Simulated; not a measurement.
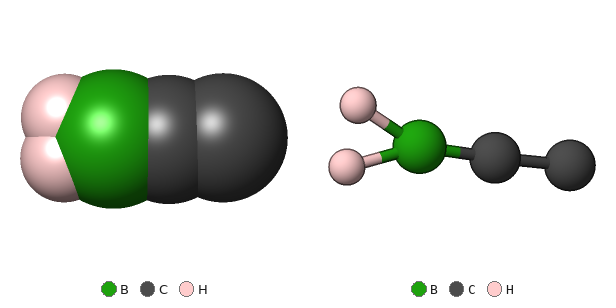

Two views of one molecule.

The species has charge +1 and is a spin singlet. Computed geometry: PBE-D4/def2-SVP optimisation. No frequency run is at hand to confirm it as a minimum.

### Which formula does it have?

C₂H₂B⁺, 5 atoms: 2 carbon, 2 hydrogen and 1 boron.

### How many bonds of each kind are drawn?

2 B–H, 1 C–B, 1 C–C. Sticks follow a distance rule.

Run time: the run behind this (5 atoms in its input) took 5.5 s of wall time on 2 threads of Arm Neoverse V2. The host was shared, and the program was a development build.
